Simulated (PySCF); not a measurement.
# 2-methoxyethanol: electronic excitations at several levels of theory

Programs: PySCF 2.14.0, with density-fitted response routines of our own. Each step states its level of theory. These are calculated values for one molecule in the gas phase, unless marked as measured. Atoms count from 0, in the outputs and in this text.

## (1) Starting geometry

13 atoms, charge 0, multiplicity 1; geometry from: MMFF94s.

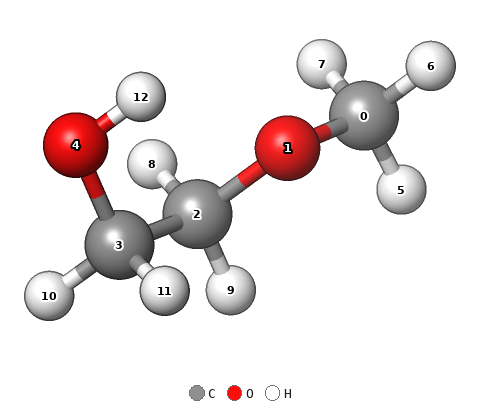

The starting geometry (carbon grey, oxygen red, hydrogen white), atoms numbered.

## (2) Optimising the geometry at PBE0-D3(BJ)/def2-SVP

The job: settings as JSON, then the geometry in Å.

```
{"job": {"xc": "PBE0", "basis": "def2-SVP", "d3": "d3bj", "grid": 1, "kind": "geom"}, "charge": 0, "multiplicity": 1}
C      1.883695     0.292174     0.545799
O      0.468850     0.222211     0.672246
C     -0.131066    -0.371517    -0.486544
C     -1.640451    -0.400962    -0.272253
O     -2.128140     0.929671    -0.106120
H      2.308404    -0.710620     0.439317
H      2.288024     0.748660     1.453168
H      2.161118     0.912871    -0.311573
H      0.111286     0.240836    -1.362274
H      0.251770    -1.388104    -0.624612
H     -2.149336    -0.852052    -1.128406
H     -1.895742    -0.961554     0.632429
H     -1.528414     1.338386     0.548822
```

Started as:

```bash
$ OMP_NUM_THREADS=1 python probes_run.py task.json out
```

The driver reads the jobs from task.json and runs them one after another.

**Question.** How long does this first job take on 1 thread of Arm Neoverse N1, shared host, and how much memory does it need?

About 32 s, with a peak of 0.44 GiB.
